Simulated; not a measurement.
# Se on Al(110), longbridge start, 2x2 cell: photoemission fingerprints

What would XPS and UPS show for Se on Al(110), longbridge start, 2x2 cell?

Main program and level: unnamed code; DFT, PBE, plane-wave PAW, default files, scalar-relativistic.

**1. Starting point**

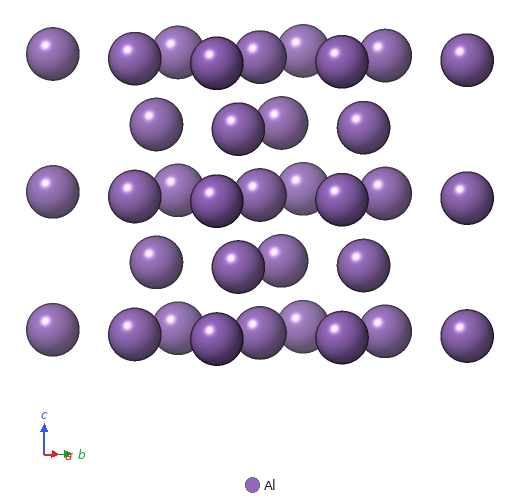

The cell as given, from the side, with the c axis up (aluminium purple). 2×2×1 cells are drawn. Some periodic images of atoms are drawn too.

The cell holds 5 atoms: 5 Al. Its edges and angles: a = 4.040 Å, b = 2.857 Å, c = 20.713 Å, α = 90.0°, β = 90.0°, γ = 90.0°. It derives from Al. Vacuum lies along c.

**2. The clean face**

The clean face is the reference for what the added atoms change.

Input file input.yaml:

```yaml
crystal:
  lattice:
    - [4.04, 0.0, 0.0]
    - [0.0, 2.856711396, 0.0]
    - [0.0, 0.0, 20.713422792]
  atoms:
    - { symbol: Al, position: [0.0, 0.0, 0.637915951] }
    - { symbol: Al, position: [0.5, 0.5, 0.568957975] }
    - { symbol: Al, position: [0.0, 0.0, 0.5] }
    - { symbol: Al, position: [0.5, 0.5, 0.431042025] }
    - { symbol: Al, position: [0.0, 0.0, 0.362084049] }
kpoints:
  mp_grid: { grid: [10, 14, 1] }
scf:
  occupations: { method: fermi_dirac, width: 0.05 }
  n_extra_bands: 12
hamiltonian:
  xc: pbe
  pseudopotentials: { kind: paw }
output:
  forces: true
  write_potential: true
  volumetric_format: []
  dos:
    projected: true
    de: 0.05
    e_range: [-30, 12]
    method: { smearing: { sigma: 0.1, scheme: gaussian } }
efield:
  axis: 3
  dipole_correction: true
relax:
  f_tol: 0.03
  max_steps: 50
  constraints: [{ sites: [2, 3, 4] }]
```

The run is started by

```bash
dft run input.yaml --threads 4 --pin off --max-ram 12288MiB --backend cpu --events-out ev --progress --plain --runs-dir out
```

Numbers of over 12 decimals in the logs are rounded to 6 here.

Output:

```text
scf.n_extra_bands = 12 over 8 filled bands (N_el = 15.0): the run solves 20 bands
Engine: dft, aarch64-unknown-linux-gnu
Pseudopotentials: kind: paw
Pseudopotential: Al, paw, valence charge 3, recommended cutoff 420 eV (normal), Al.paw
Functional definition: PBE
  parameter kappa = 0.804
  parameter beta = 0.066725
  exchange = pbe_x(kappa = kappa, mu = beta*pi^2/3)
  correlation = pbe_c(beta = beta)
Crystal: 5 atoms, lattice volume = 239.056 Å³
Basis set: ecut = 420 eV, 4701 PW (Γ), exchange–correlation on 60×40×288 points (8 copies of the dense FFT grid, shifted against one another)
Bands: 20, of which v1, the nominal top of the filled ones, is band 8 counted from 1 (7 counted from 0)
Symmetry: 4 space group operations
k-points: 48 of 140
Non-local potential: Al, projectors of the file, l = 0: 2, l = 1: 2, l = 2: 1
PAW form: soft (Blöchl's): semilocal exchange-correlation on the pseudo side does not see the compensation charge
PAW one-centre angular grid: Al, 110 points (default); XC on 64 Gauss nodes
Initial density: superposition of atomic densities (neutral atoms: chi_scale 0, normalization atom), corrected by the library's trained network
Initial wavefunctions: pseudopotential atomic-orbital guess
Functional: x = pbe(κ = 0.804, μ = 0.219515), c = pbe(β = 0.066725)
SCF iter   1: F=—  HF=-2686.119539 eV  |F-HF|=—  |Δ(HF+E_count)|=         —  Δρ=1.16e-3  dr2=7.16e-3  ethr=1.77e-3  p=0.000 e·Å  D=2.50e-14 V/Å  ΔV_dip=-0.00 eV  dr2_dipole=3.52e-9  V_vac-E_F(+/−)=3.93/3.93 eV  ⟨swp⟩=8.6  Hψ=6964  notcnv=0  defer=47
efield: sawtooth ramp at fractional position 0.9500 (placed from the atoms, in the widest stretch of the axis that holds none; the zero of the levels goes with the place), width 0.1000; the density the first Hamiltonian is built on has a dipole p = 0.000 e·Å; the dipole correction subtracts the counter field D = 2.50e-14 V/Å, which shifts the + side's vacuum level by -0.00 eV against the − side's; the planar-averaged density in the ramp window peaks in size at 6.9e-5 e/Å³
preconditioner: auto → LDOS  [metal: Δε(μ)=0.082 eV  Ē_g=8.169 eV  σ=0.050 eV  W_gap=0.37  n_scr=20 (ndim 8)  ℏωp=9.3 eV  f_vac=0.499  D(μ)=1.21/eV (n_scr^D=6)  β→1.0]
SCF iter   2: F=—  HF=-2686.120031 eV  |F-HF|=—  |Δ(HF+E_count)|=   4.92e-4  Δρ=3.15e-4  dr2=1.13e-3  ethr=4.77e-5  p=0.000 e·Å  D=2.54e-6 V/Å  ΔV_dip=-0.00 eV  dr2_dipole=2.11e-8  V_vac-E_F(+/−)=3.91/3.91 eV  ⟨swp⟩=3.1  Hψ=2027  notcnv=0  defer=195
SCF iter   3: F=—  HF=-2686.120002 eV  |F-HF|=—  |Δ(HF+E_count)|=   2.91e-5  Δρ=1.07e-4  dr2=3.22e-4  ethr=7.50e-6  p=0.000 e·Å  D=3.57e-6 V/Å  ΔV_dip=-0.00 eV  dr2_dipole=6.88e-9  V_vac-E_F(+/−)=3.94/3.94 eV  ⟨swp⟩=1.9  Hψ=959  notcnv=0  defer=195
iter 4 did not close the SCF: its close was put off for the readings that it lacked (scf_convergence_deferred on its scf_iter line)
SCF iter   4: F=-2686.119968 eV  HF=-2686.119979 eV  |F-HF|=1.07e-5  |Δ(HF+E_count)|=   2.34e-5  Δρ=4.16e-5  dr2=1.68e-5  ethr=2.15e-6  p=0.000 e·Å  D=1.81e-7 V/Å  ΔV_dip=-0.00 eV  dr2_dipole=4.38e-10  V_vac-E_F(+/−)=3.93/3.93 eV  ⟨swp⟩=1.5  Hψ=871  notcnv=0  defer=195
iter 5 did not close the SCF: its close was put off for the readings that it lacked (scf_convergence_deferred on its scf_iter line)
SCF iter   5: F=-2686.119977 eV  HF=-2686.119977 eV  |F-HF|=2.89e-7  |Δ(HF+E_count)|=   1.55e-6  Δρ=1.11e-5  dr2=8.88e-7  ethr=1.12e-7  p=-0.000 e·Å  D=-7.37e-8 V/Å  ΔV_dip=0.00 eV  dr2_dipole=9.14e-13  V_vac-E_F(+/−)=3.93/3.93 eV  ⟨swp⟩=2.0  Hψ=983  notcnv=0  defer=195
SCF iter   6: F=-2686.119977 eV  HF=-2686.119977 eV  |F-HF|=8.60e-9  |Δ(HF+E_count)|=   1.55e-7  Δρ=1.70e-6  dr2=2.52e-8  ethr=5.92e-9  p=0.000 e·Å  D=1.23e-8 V/Å  ΔV_dip=-0.00 eV  dr2_dipole=2.39e-11  V_vac-E_F(+/−)=3.93/3.93 eV  ⟨swp⟩=13.7  Hψ=6762  notcnv=0
SCF 1 converged in 6 iterations: F = -2686.119977 eV  dr2 = 2.52e-8
  greatest PAW one-centre occupation: 0.486 electrons in one spin orbital (limit 2), on the Al atom at site 0 (counted from 0), in its partial waves of l = 0
relax step   1: F+E_penalty+E_count = -2686.11997722 eV  Δ(F+E_penalty+E_count) = +0.000e0 eV  max|allowed force component| = 2.312e-1 eV/Å  Δτ_max = 0.0000 Å  (6 SCF iters, dr2 threshold 2.25e-5 eV, accepted)
Initial density: handed on by an earlier stage of this run
Initial wavefunctions: those handed on with the density
iter 1 solved again at ethr=8.52e-5 eV; its pass at ethr=3.10e-3 eV (dr2=1.28e-2 eV) is discarded
SCF iter   1: F=—  HF=-2686.130650 eV  |F-HF|=—  |Δ(HF+E_count)|=         —  Δρ=1.25e-3  dr2=1.80e-2  ethr=8.52e-5  p=0.000 e·Å  D=4.06e-9 V/Å  ΔV_dip=-0.00 eV  dr2_dipole=3.64e-4  V_vac-E_F(+/−)=3.95/3.95 eV  ⟨swp⟩=2.2  Hψ=4997  notcnv=0  defer=211
efield: sawtooth ramp at fractional position 0.9500 (handed on by an earlier solve), width 0.1000; the density the first Hamiltonian is built on has a dipole p = 0.000 e·Å; the dipole correction subtracts the counter field D = 4.06e-9 V/Å, which shifts the + side's vacuum level by -0.00 eV against the − side's; the planar-averaged density in the ramp window peaks in size at 1.9e-6 e/Å³
eigensolver tolerance schedule calibrated: the retry pair's looser diagonalisation under-reported the residual by θ = 0.29 (0.19/decade); ethr = c·dr2/N_el runs at the constant in force after the calibration composes with the one it found (an armed cap, an earlier calibration), c = 2.9e-2
preconditioner: auto → LDOS  [metal: Δε(μ)=0.035 eV  Ē_g=8.217 eV  σ=0.050 eV  W_gap=0.17  n_scr=20 (ndim 8)  ℏωp=9.3 eV  f_vac=0.505  D(μ)=1.21/eV (n_scr^D=6)  β→1.0]
SCF iter   2: F=—  HF=-2686.129949 eV  |F-HF|=—  |Δ(HF+E_count)|=   7.00e-4  Δρ=9.30e-4  dr2=1.38e-2  ethr=3.48e-5  p=0.004 e·Å  D=3.35e-3 V/Å  ΔV_dip=-0.07 eV  dr2_dipole=3.40e-5  V_vac-E_F(+/−)=3.86/3.93 eV  ⟨swp⟩=2.1  Hψ=1500  notcnv=0  defer=211
SCF iter   3: F=—  HF=-2686.127578 eV  |F-HF|=—  |Δ(HF+E_count)|=   2.37e-3  Δρ=1.44e-4  dr2=3.76e-4  ethr=2.67e-5  p=-0.002 e·Å  D=-1.15e-3 V/Å  ΔV_dip=0.02 eV  dr2_dipole=1.05e-4  V_vac-E_F(+/−)=3.96/3.94 eV  ⟨swp⟩=2.4  Hψ=1300  notcnv=0  defer=211
SCF iter   4: F=—  HF=-2686.127764 eV  |F-HF|=—  |Δ(HF+E_count)|=   1.86e-4  Δρ=4.88e-5  dr2=3.88e-5  ethr=7.25e-7  p=-0.001 e·Å  D=-4.56e-4 V/Å  ΔV_dip=0.01 eV  dr2_dipole=1.78e-5  V_vac-E_F(+/−)=3.95/3.94 eV  ⟨swp⟩=2.4  Hψ=1279  notcnv=0  defer=211
SCF iter   5: F=-2686.127766 eV  HF=-2686.127766 eV  |F-HF|=2.83e-7  |Δ(HF+E_count)|=   1.84e-6  Δρ=9.88e-6  dr2=4.35e-7  ethr=6.45e-9  p=-0.001 e·Å  D=-7.66e-4 V/Å  ΔV_dip=0.02 eV  dr2_dipole=2.08e-10  V_vac-E_F(+/−)=3.96/3.94 eV  ⟨swp⟩=14.7  Hψ=7005  notcnv=0
SCF 2 converged in 5 iterations: F = -2686.127766 eV  dr2 = 4.35e-7
  greatest PAW one-centre occupation: 0.486 electrons in one spin orbital (limit 2), on the Al atom at site 4 (counted from 0), in its partial waves of l = 0
relax step   2: F+E_penalty+E_count = -2686.12776637 eV  Δ(F+E_penalty+E_count) = -7.789e-3 eV  max|allowed force component| = 7.217e-2 eV/Å  Δτ_max = 0.1059 Å  (5 SCF iters, dr2 threshold 3.34e-6 eV, accepted)
SCF iter   1: F=—  HF=-2686.129498 eV  |F-HF|=—  |Δ(HF+E_count)|=         —  Δρ=3.89e-4  dr2=1.83e-3  ethr=1.05e-4  p=-0.001 e·Å  D=-7.66e-4 V/Å  ΔV_dip=0.02 eV  dr2_dipole=4.94e-5  V_vac-E_F(+/−)=3.95/3.94 eV  ⟨swp⟩=2.9  Hψ=2610  notcnv=0  defer=206
efield: sawtooth ramp at fractional position 0.9500 (handed on by an earlier solve), width 0.1000; the density the first Hamiltonian is built on has a dipole p = -0.001 e·Å; the dipole correction subtracts the counter field D = -7.66e-4 V/Å, which shifts the + side's vacuum level by +0.02 eV against the − side's; the planar-averaged density in the ramp window peaks in size at 1.8e-6 e/Å³
preconditioner: auto → LDOS  [metal: Δε(μ)=0.084 eV  Ē_g=8.183 eV  σ=0.050 eV  W_gap=0.40  n_scr=20 (ndim 8)  ℏωp=9.3 eV  f_vac=0.502  D(μ)=1.20/eV (n_scr^D=6)  β→1.0]
SCF iter   2: F=—  HF=-2686.129417 eV  |F-HF|=—  |Δ(HF+E_count)|=   8.14e-5  Δρ=2.93e-4  dr2=1.80e-3  ethr=1.22e-5  p=-0.002 e·Å  D=-1.87e-3 V/Å  ΔV_dip=0.04 eV  dr2_dipole=4.84e-5  V_vac-E_F(+/−)=3.98/3.94 eV  ⟨swp⟩=2.5  Hψ=1768  notcnv=0  defer=206
SCF iter   3: F=—  HF=-2686.129141 eV  |F-HF|=—  |Δ(HF+E_count)|=   2.75e-4  Δρ=4.24e-5  dr2=3.10e-5  ethr=1.20e-5  p=-0.001 e·Å  D=-5.50e-4 V/Å  ΔV_dip=0.01 eV  dr2_dipole=7.82e-6  V_vac-E_F(+/−)=3.95/3.94 eV  ⟨swp⟩=1.9  Hψ=909  notcnv=0  defer=206
SCF iter   4: F=—  HF=-2686.129349 eV  |F-HF|=—  |Δ(HF+E_count)|=   2.08e-4  Δρ=2.29e-5  dr2=9.90e-6  ethr=2.07e-7  p=-0.001 e·Å  D=-6.30e-4 V/Å  ΔV_dip=0.01 eV  dr2_dipole=1.38e-6  V_vac-E_F(+/−)=3.95/3.94 eV  ⟨swp⟩=2.3  Hψ=1063  notcnv=0  defer=206
SCF iter   5: F=—  HF=-2686.129348 eV  |F-HF|=—  |Δ(HF+E_count)|=   1.23e-6  Δρ=6.53e-6  dr2=4.98e-7  ethr=6.60e-8  p=-0.001 e·Å  D=-6.02e-4 V/Å  ΔV_dip=0.01 eV  dr2_dipole=1.82e-8  V_vac-E_F(+/−)=3.95/3.94 eV  ⟨swp⟩=1.5  Hψ=862  notcnv=0  defer=206
SCF iter   6: F=-2686.129348 eV  HF=-2686.129348 eV  |F-HF|=1.70e-8  |Δ(HF+E_count)|=   7.66e-8  Δρ=1.76e-6  dr2=2.95e-8  ethr=6.67e-10  p=-0.001 e·Å  D=-5.95e-4 V/Å  ΔV_dip=0.01 eV  dr2_dipole=1.42e-9  V_vac-E_F(+/−)=3.95/3.94 eV  ⟨swp⟩=14.2  Hψ=6282  notcnv=0
SCF 3 converged in 6 iterations: F = -2686.129348 eV  dr2 = 2.95e-8
relax step   3: F+E_penalty+E_count = -2686.12934829 eV  Δ(F+E_penalty+E_count) = -1.582e-3 eV  max|allowed force component| = 9.191e-3 eV/Å  Δτ_max = 0.0261 Å  (6 SCF iters, accepted)
NSCF: frozen V_eff on 48 k-points
the search or the solves at the SCF's close seem to have found levels that the self-consistency loop had missed (the run counts 1). By its estimate they hold under 1e-12 electrons; where the run keeps them, the occupations were computed again with them
WARN: The output density's exchange-correlation potential varies sharply where the density is thin. Do not read a vacuum level from v_tot or v_xc, or from such a field of the output density. On a cell that repeats whose density bears no net charge and no dipole along the vacuum's axis use v_es (v_loc + v_h of the components); under efield.dipole_correction with no amplitude use v_es + v_field, which holds any externa [...]
SCF converged after 6 iterations
Free energy (F): -2686.129348 eV
Harris-Foulkes:  -2686.129348 eV  (|F-HF|=1.70e-8)
Internal energy: -2686.118474 eV  (E = F + TS)
E sigma→0 (E₀):  -2686.123911 eV
Entropy (-TS):   -0.010874 eV (-2.175 meV/atom)
Fermi energy:    0.254137 eV
Dipole field:    D = -0.000641 V/Å  (p = -0.000847 e·Å, saw-weighted, corrected)
Work function:   Φ+ = 3.9512 eV   Φ− = 3.9379 eV
Levels:          The Fermi level and band energies are counted from a zero that moves with the ramp; work functions are not
--- Per-component energies (eV) ---
  E_band       = -58.500525
  E_kinetic    = 107.408944
  E_local      = -2547.551007  (includes V_loc(G=0)·N_el)
  E_nonlocal   = 52.624563
  E_hartree    = 1243.384497
  E_xc         = -194.795620
  E_vxc        = -139.536822  (∫ρ·V_xc dr)
  E_paw        = -2336.535294  (= ΣΔE_a)
  E_vpaw       = -18.210691  (= ΣTr[D̂ρ^β])
  E_aug_tail   = -0.000011  (compensation charges beyond the density's cutoff)
  E_efield     = 0.000000  (sawtooth field / dipole correction)
  E_vefield    = -0.000167  (∫n·V_field dr)
  E_ewald      = 989.345453
  E_smearing   = -0.010874  (= −TS)
  E_closure    = -0.000000  (closes the sum)
  Σ components = -2686.129348   (vs F -2686.129348, Δ=0.00e0)
--- Forces (eV/Å), atoms counted from 1 ---
  atom   1  Al     0.00000000     0.00000000    -0.00053782
  atom   2  Al     0.00000000     0.00000000     0.00919118
  atom   3  Al     0.00000000     0.00000000    -0.15477733
  atom   4  Al     0.00000000     0.00000000    -0.07206193
  atom   5  Al     0.00000000     0.00000000     0.21816858
  max |Σ_I F_I| component: 1.73e-5 eV/Å
--- Band table (eV; the first three rows and the last of 48) ---
  k-point 0: bands = [... 4 lower, -2.2390, -0.8325, -0.6061, -0.5440, 0.9600, 1.9611, 2.2686, 3.5593, ... 8 higher]
  k-point 1: bands = [... 4 lower, -2.1544, -0.7464, -0.5216, -0.4605, 1.0451, 2.0457, 2.3444, 3.6160, ... 8 higher]
  k-point 2: bands = [... 4 lower, -1.9010, -0.5003, -0.2680, -0.2159, 1.2936, 2.2995, 2.4112, 2.5290, ... 8 higher]
  k-point 47: bands = [... 4 lower, -2.4293, -2.4273, -2.2389, -1.1171, -0.5273, 0.5844, 0.9245, 1.0878, ... 8 higher]
--- Relaxed structure (3 steps of the walk, 3 accepted, 0 SCFs on fresh bases) ---
  F+E_penalty+E_count = -2686.12934829 eV   max|allowed force component| = 9.191e-3 eV/Å
  atoms:
    - { symbol: Al, position: [0.0, 0.0, 0.634066] }
    - { symbol: Al, position: [0.5, 0.5, 0.568595] }
    - { symbol: Al, position: [0.0, 0.0, 0.5] }
    - { symbol: Al, position: [0.5, 0.5, 0.431042] }
    - { symbol: Al, position: [0.0, 0.0, 0.362084049] }
```

The job ended after 25 s (4 threads of Arm Neoverse N1, shared host; peak memory 0.56 GiB; 96 s of CPU time).

The steps of the relaxation:

```tsv
step	energy less that of the first step (eV)	largest force component (eV/Å)
1	0.0000	0.2312
2	-0.0078	0.0722
3	-0.0094	0.0092
```

Forces are held to the 4 operations that the run works with; a distortion that breaks them can't arise in this run.

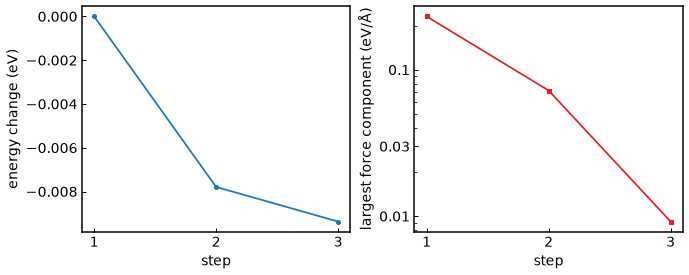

Energy and largest force along the relaxation.

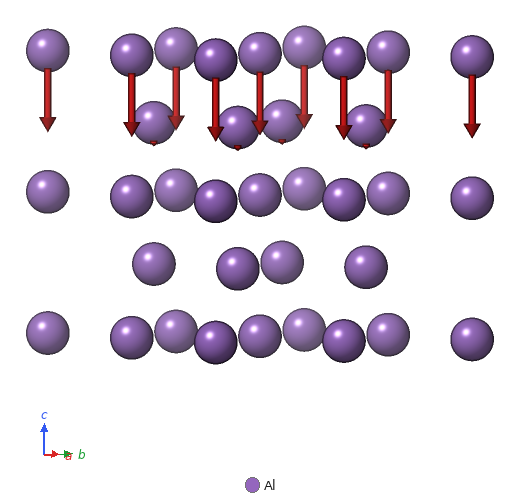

Displacements in the relaxation, exaggerated; the longest in the cell stands for 0.08 Å. 2×2×1 cells are drawn. Some periodic images of atoms are drawn too.

The atoms that moved most (Å):

```tsv
atom	dx	dy	dz	length
Al1	0.000	0.000	-0.080	0.080
Al2	0.000	0.000	-0.008	0.008
```

The relaxed structure:

```xyz
5
Lattice="4.0400 0.0000 0.0000 0.0000 2.8567 0.0000 0.0000 0.0000 20.7134" Properties=species:S:1:pos:R:3
Al    0.0000    0.0000   13.1337
Al    2.0200    1.4284   11.7776
Al    0.0000    0.0000   10.3567
Al    2.0200    1.4284    8.9284
Al    0.0000    0.0000    7.5000
```

This step gave:

* free energy: -2686.1293 eV
* energy at zero smearing: -2686.1239 eV
* smearing term TS: 0.01087 eV
* Fermi energy: 0.2541 eV
* symmetry operations: 4
* zero of energy: Fermi level
* share of occupied states in no projected shell: 0.0158 of the occupied states in the window
* DOS at the Fermi level: 1.192 states/eV/cell
* work function, upper face: 3.951 eV
* work function, lower face: 3.938 eV

The planar mean, electrostatic potential oscillates, so the rows of the table below give means over windows of 2 Å about each position, cut where the curve ends. Its maxima inside the range that stand out by 2 % of the span (Å: eV): 8.9: -4.24, 10.4: -4.28, 11.8: -4.38. Its minima: 8.2: -5.26, 9.6: -5.28, 11.1: -5.35, 12.5: -5.78.

From the Fermi level. The planar mean, electrostatic potential by z; means over each step:

```tsv
z (Å)	planar mean, electrostatic potential (eV)
0	3.94
2	3.94
4	3.92
6	2.21
8	-4.28
10	-4.75
12	-4.98
14	-0.0800
16	3.88
18	3.95
20	3.95
```

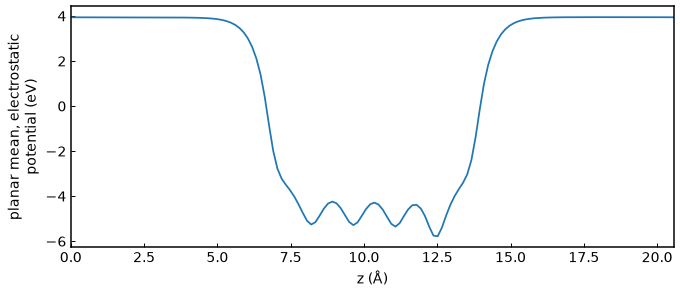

Planar mean, electrostatic potential, plotted against z.

The spectra weight each projected shell by its atomic cross section (Dirac–Hartree–Slater) and angular factor, for linear light with the analyser at 0° from the polarisation. Broadening, on top of any smearing of the DOS itself: a Gaussian of 0.35 eV and a Lorentzian of 0.1 eV plus 0.08 times the binding energy (full widths), Fermi edge at 300 K. Each atom is damped by exp[−depth/(λ cos θ)], θ = 30° from the normal, λ from the universal curve. Curves are cut 10 eV under the photon energy, above any shell that the free atom's threshold puts out of reach, or at the lower edge of the window: 11.2 eV at 21.2 eV, 12.4 eV at 60 eV, 12.4 eV at 1253.6 eV, 12.4 eV at 1486.7 eV and 12.4 eV at 5950 eV. Dipole terms alone, which is rough above 3 keV; no background, satellites or final-state effects.

Share of each shell in the spectrum's area (%), by photon energy:

```tsv
shell	21.2 eV	60 eV	1253.6 eV	1486.7 eV	5950 eV
Al 3s	81.9	45.7	85.1	87.5	97.3
Al 3p	18.1	54.3	14.9	12.5	2.7
```

The DOS is smeared over a finite mesh, so a small value at the Fermi level depends on both. At the Fermi level the DOS is 1.19 states/eV a cell, and on the broadened curves Al 3p holds 66 % of the total there.

(Part 1 of 4 ends here.)

[Logs are printed without paths, hosts, clocks, repeated set-up lines and the standing remarks that a program may print on its own settings, such as how far it seeks lower states.]

[Hosts, paths, dates, database ids (printed as entryN), source tags and the programs' standing remarks are cut or masked in the printed files.]

[Maps of the electrostatic potential energy from the program leave out the sawtooth potential of an applied field or a dipole correction, so their vacuum need not be flat; work functions include it.]
